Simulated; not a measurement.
# Atoms in TiSi

TiSi (space group Pm3̄m, No. 221), a = 3.079 Å. Cell and atoms were relaxed with PBEsol.

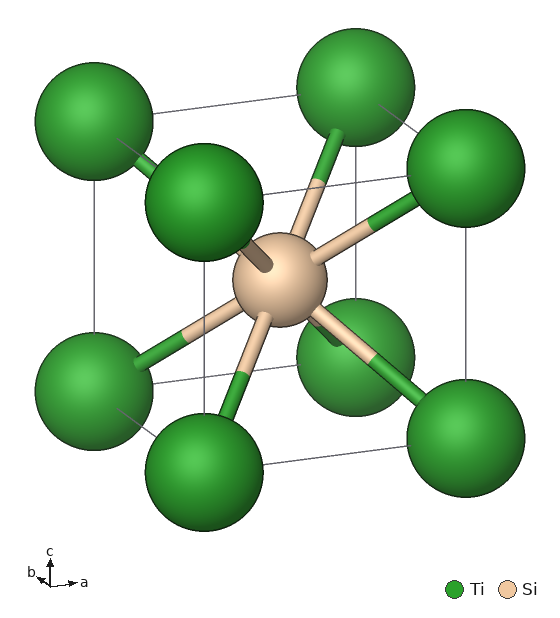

The picture shows more atoms than one cell owns: a corner is shared by eight cells, an edge by four and a face by two. That gives:

| element | place | drawn | share of each | atoms |
| --- | --- | --- | --- | --- |
| Ti | at a corner | 8 | 1/8 | 1 |
| Si | inside | 1 | 1 | 1 |

So the cell holds 1 Ti and 1 Si, which is one formula unit of TiSi.

Its volume is 29.18 Å³ and the atoms in it weigh 75.95 u, so the density is 75.95 × 1.6605 / 29.18 = 4.32 g/cm³.

This arrangement was built for the calculation; it isn't taken from a measured crystal.

Run time: 1.6 s on 4 threads of Arm Neoverse V2, shared host (cell relaxation, PBEsol, TiSi, 2 atoms, k-mesh 12×12×12, cutoff 420 eV).
